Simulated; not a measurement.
CHPSi (SMILES C1=[Si]=P1)

```json
{"atom": "C", "x (Å)": "-0.1468", "y (Å)": "0.0249", "z (Å)": "-0.5392"}
{"atom": "P", "x (Å)": "1.1034", "y (Å)": "0.5685", "z (Å)": "0.4782"}
{"atom": "Si", "x (Å)": "-1.0265", "y (Å)": "1.3176", "z (Å)": "0.4068"}
{"atom": "H", "x (Å)": "-0.2046", "y (Å)": "-0.7401", "z (Å)": "-1.3204"}
```

Geometry: B3LYP-D3(BJ)/def2-SVP.

Computed with an electronic-structure code, isolated molecule in a Gaussian basis; Kohn-Sham density functional theory, functional PBE0.

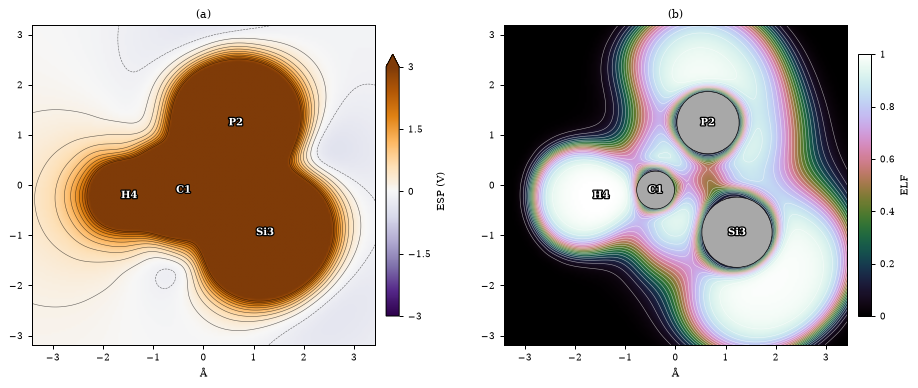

Figure 1. (a) molecular electrostatic potential; (b) ELF on the molecular plane. Grey discs cover the atomic cores in the ELF map.

What do the fields say about this system?

The section cuts through C, P, Si and H sites.
C–P (1.70 Å): the ELF peaks at about 0.85 between the atoms, as expected for a covalent bond.
C–Si (1.83 Å): the ELF peaks at about 0.90 between the atoms, as expected for a shared electron pair.
Si–P (2.26 Å): the ELF peaks at about 0.65 between the atoms.
C–H (1.09 Å): the ELF climbs to about 1 towards the hydrogen, as it does in any bond to H: an ordinary covalent bond to hydrogen.
The ELF also peaks beside Si3 and P2, away from the bonds: lone-pair regions.
In this plane, outside the dense part of the molecule, the potential is most negative (−0.4 V) near Si3.

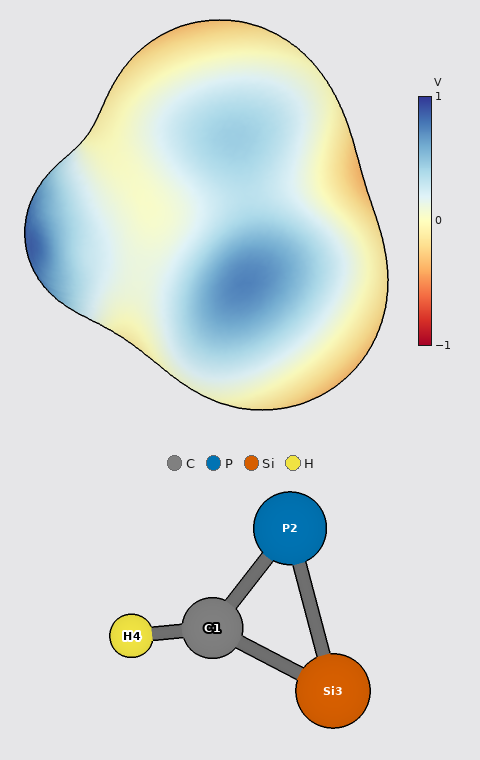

Figure 2. The electrostatic potential painted on the density surface at 0.001 e/bohr³, seen across its widest extent; the colour scale runs from red (negative) to blue (positive). The bare structure is drawn below in the same view.

Where is the surface potential most negative and most positive?

The most negative region (about −0.3 V) lies over P2 and Si3, the most positive (about +0.9 V) over H4.

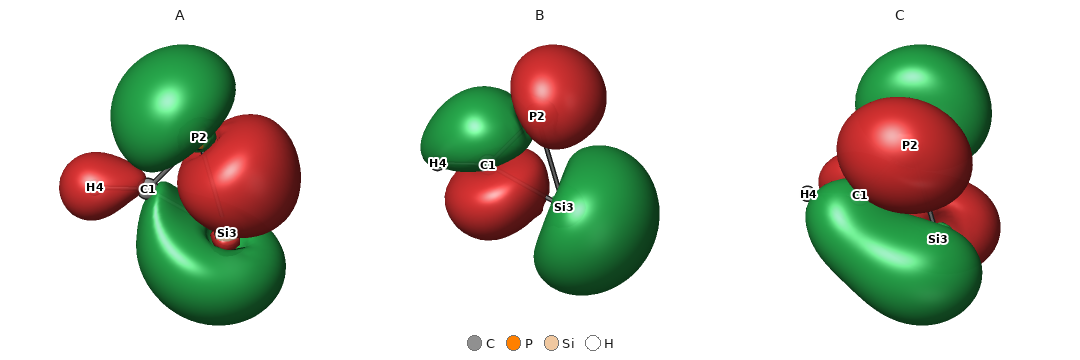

Figure 3. Three frontier orbitals at ±0.08 Å⁻³ᐟ² (green and red are the two phases), in no order.

Which picture is the HOMO−1, the HOMO and the LUMO?

B is the HOMO−1 (−7.31 eV). Its weight (Hirshfeld) is mainly on Si3 (about 50 %), C1 (about 30 %) and P2 (about 20 %); it is symmetric in the molecular plane (an in-plane orbital: σ, lone-pair or in-plane π type). A is the HOMO (−6.66 eV). It lies mainly on P2 (about 50 %), Si3 (about 40 %) and C1 (about 10 %); it is symmetric in the molecular plane (an in-plane orbital: σ, lone-pair or in-plane π type). C is the LUMO (−2.46 eV). By Hirshfeld shares it lies mainly on P2 (about 55 %), Si3 (about 30 %) and C1 (about 15 %); it changes sign across the molecular plane (π type); π-bonding across C1–Si3; π-antibonding (a node) across P2–Si3.

What is the HOMO–LUMO gap?

4.20 eV between the orbital energies.

The run behind this (4 atoms in its input) needed 7.8 s of wall time on one thread of AMD EPYC (Zen 3). The command was `dft run input.yaml --threads 1 --pin off --max-ram 2610MiB --events-out events.jsonl --progress --plain --runs-dir runs`. The host was shared, and the program was a development build.
